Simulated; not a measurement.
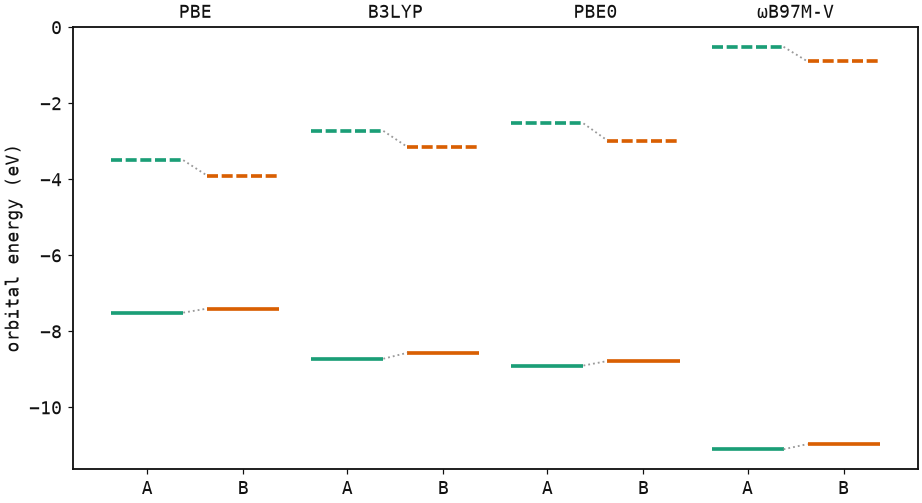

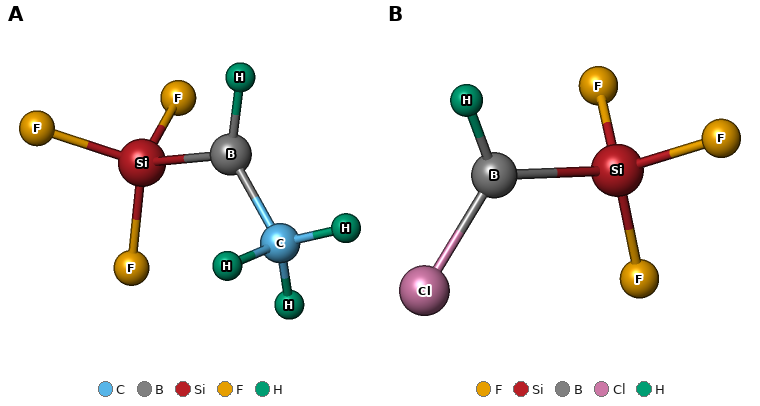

One change: A, CH₄BF₃Si (SMILES CB[Si](F)(F)F), becomes B, BSiHClF₃ (SMILES F[Si](F)(F)BCl). CH₃ on B is replaced by Cl. HOMO (solid) and LUMO (dashed) computed in def2-TZVPP at PBE0-D4/def2-TZVP geometries, both minima by their frequencies, gas phase.

Question: What does the change do to HOMO and LUMO?

Answer: PBE: the HOMO rises by 0.11 eV, the LUMO falls by 0.41 eV, and the separation goes from 4.01 to 3.50 eV. B3LYP: the HOMO rises by 0.16 eV, the LUMO falls by 0.42 eV, and the separation goes from 5.99 to 5.42 eV. PBE0: the HOMO rises by 0.12 eV, the LUMO falls by 0.45 eV, and the separation goes from 6.37 to 5.80 eV. ωB97M-V: the HOMO rises by 0.14 eV, the LUMO falls by 0.39 eV, and the separation goes from 10.59 to 10.07 eV.

Question: Do the functionals agree on the effect?

Answer: They agree on the direction for both levels; the HOMO shift lies between 0.11 and 0.16 eV and the LUMO shift between −0.45 and −0.39 eV, while the separations themselves differ by up to 6.6 eV between functionals.
